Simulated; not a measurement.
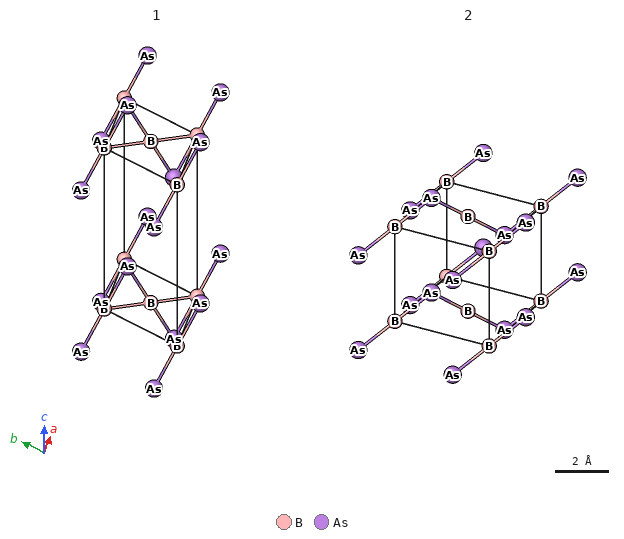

Two geometries of solid BAs (a generated structure, set up in Cmme) (coarse preliminary run), drawn at one scale. One is the start of a relaxation, the other its converged end. Style: ball-and-stick. Shown: the cell of the calculation, from a free direction.

Computed with DFT PBE, scalar-relativistic, plane waves, PAW. Settings: plane-wave cutoff 420 eV; k-point mesh 4 × 4 × 4; occupations gaussian; smearing width 0.1 eV; no spin polarisation; cell and atoms relaxed; force threshold 0.04 eV/Å; at most 70 steps.

Which of the two is the end point?

Answer. Structure 1 is the relaxed one. The largest moves relative to the cell, 0.040 Å, are those of As atoms. B stays in place. The volume changes by +34.8 %, with a = b 4.122 → 4.076 Å (−1.1 %), c 4.122 → 7.019 Å (+70.3 %), γ 90.0° → 54.1°. Near-neighbour distances that change, for instance: B–B 2.915 → 1.852 Å, As–B 1.785 → 1.949 Å. Among the angles between lasting bonds that change: B–As–B 109.5° → 56.8°. The space group stays Cmme (No. 67). Over 22 accepted moves (26 points after the start) the energy falls by 617 meV per atom. The largest force component goes from 4.1 to 0.024 eV/Å. Pressure: 17.57 GPa at the start and 0.10 GPa at the end. The line search rejected the trial step at point 13 of the run. The SCF was repeated 3 times at an unchanged geometry on a basis and grid sized afresh for the cell, which shifted the energy by 73.7 meV per atom at most.

Limits of the set-up: the k-point mesh is coarse for a cell with partly filled bands.

The PBE cell relaxation behind this (4 atoms in its input) needed 54 s of wall time on one thread of Intel Xeon Platinum 8375C (Ice Lake), with a peak memory of 0.42 GiB. Launch command: `dft run input.yaml --threads 1 --pin off --max-ram 2048MiB --backend cpu --events-out ev --progress --plain --runs-dir out`. The host was shared, so the time is rough. The program was a development build.
